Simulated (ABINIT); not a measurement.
The calculation's input:

```
pp_dirpath "./"
pseudos "Ir.GGA_PBE-JTH.xml, Se.GGA_PBE-JTH.xml"

acell 4.3506046496 4.3506046496 4.3506046496 Angstrom
rprim
     0.0000000000     0.7071067812     0.7071067812
     0.7071067812     0.0000000000     0.7071067812
     0.7071067812     0.7071067812     0.0000000000
ntypat 2
znucl 77 34
natom 3
typat 1 2 2
xred
     0.0000000000     0.0000000000     0.0000000000
     0.2500000000     0.2500000000     0.2500000000
     0.7500000000     0.7500000000     0.7500000000
chkprim 0
chksymtnons 0
tolsym 1.0e-6

ecut 17.0
pawecutdg 34.0

kptopt 1
ngkpt 7 7 7
nshiftk 1
shiftk 0.0 0.0 0.0

ixc 11

nband 18
occopt 3
tsmear 0.05 eV

nstep 100
tolvrs 1.0e-9

iomode 3
prtwf 0
prteig 0
prtebands 0
enunit 2
prtden 1
prtvha 1
prtvclmb 1
prtpot 1
```

Launched as:

```sh
abinit run.abi > log 2>&1
```

Below, planes, directions and counts refer to the conventional cell (a = 6.15 Å, b = 6.15 Å, c = 6.15 Å, α = 90.00°, β = 90.00°, γ = 90.00°).

Space group Fm-3m; a generated structure, not necessarily the stable one.

Level of theory: ABINIT 10.8.3, Kohn-Sham DFT of a periodic cell, PBE, JTH PAW PBE v2.0.

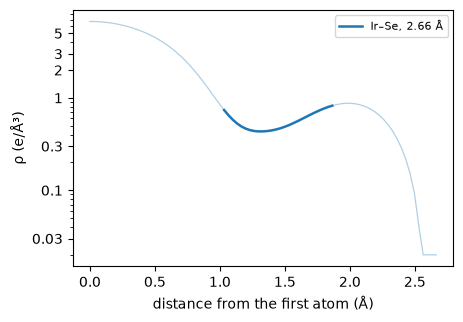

IrSe2. Valence charge density (pseudo) along straight lines between neighbouring atoms. Thin, pale parts lie inside the atomic spheres.

In a PAW calculation such maps are meaningful between the atoms, not at the nuclei.

**What can be read from the curves?**

Ir–Se (2.66 Å): ρ at the midpoint is about 0.43 e/Å³.

Timing: the ABINIT run behind this (3 atoms in its input) needed 20 s on one thread of Arm Neoverse V2. The host was shared, so the time is rough.
